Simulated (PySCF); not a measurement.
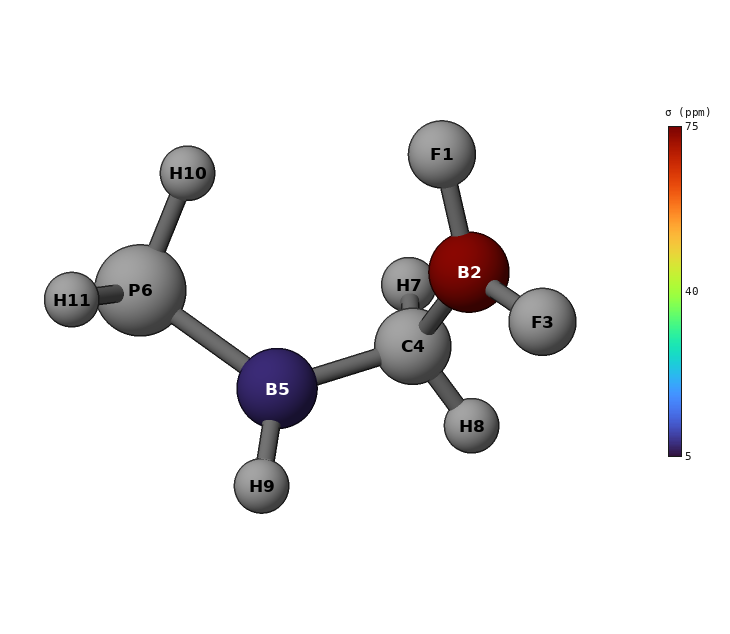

Atoms are coloured by their isotropic NMR shieldings (B only, the others grey). The geometry was computed by an optimisation with GFN2-xTB. No frequency run is at hand to confirm it as a minimum. Level of theory: GIAO PBE0/pcSseg-1 NMR shielding, non-relativistic, gas phase (PySCF 2.14.0).

List the isotropic NMR shieldings of the B atoms.

| atom | σ (ppm) |
| --- | --- |
| B2 | 73.9 |
| B5 | 7.2 |

The geometry is semi-empirical. Around B, P such bond lengths and angles can be off by a tenth of an ångström or more and by several degrees, and values that hang on the shape move with them.

Run time: the PBE0/pcSseg-1 NMR shielding run behind this (11 atoms in its input) took 42 s on one thread of Intel Xeon at 2.5 GHz, with a peak memory of 0.64 GiB. The host was shared with other jobs, which can slow a run.
